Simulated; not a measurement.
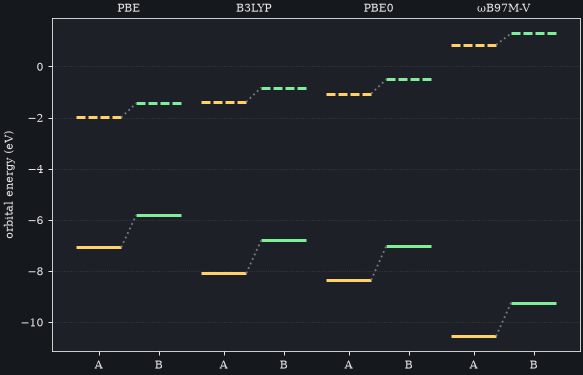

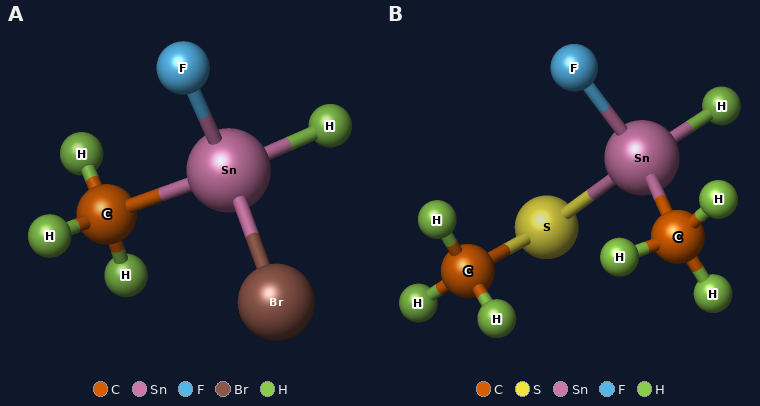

One change: A, CH₄BrFSn (SMILES [CH3][Sn@@H]([F])[Br]), becomes B, C₂H₇FSSn (SMILES C[S][Sn@H]([CH3])[F]). Br on Sn is replaced by CH₃S (bound through S). HOMO (solid) and LUMO (dashed) computed in def2-TZVPP at PBE0-D4/def2-TZVP geometries, both minima by their frequencies, gas phase. Empty levels above zero depend strongly on the basis.

> What does the change do to HOMO and LUMO?

PBE: the HOMO rises by 1.26 eV, the LUMO rises by 0.55 eV, and the separation goes from 5.08 to 4.37 eV. B3LYP: the HOMO rises by 1.29 eV, the LUMO rises by 0.56 eV, and the separation goes from 6.71 to 5.98 eV. PBE0: the HOMO rises by 1.32 eV, the LUMO rises by 0.55 eV, and the separation goes from 7.29 to 6.53 eV. ωB97M-V: the HOMO rises by 1.31 eV, the LUMO rises by 0.44 eV, and the separation goes from 11.40 to 10.53 eV.

> Do the functionals agree on the effect?

They agree on the direction for both levels; the HOMO shift lies between 1.26 and 1.32 eV and the LUMO shift between 0.44 and 0.56 eV, while the separations themselves differ by up to 6.3 eV between functionals.

Caveats: core potentials past krypton; spin-orbit coupling is left out, and with Sn it can shift these values; one conformer of each flexible molecule.
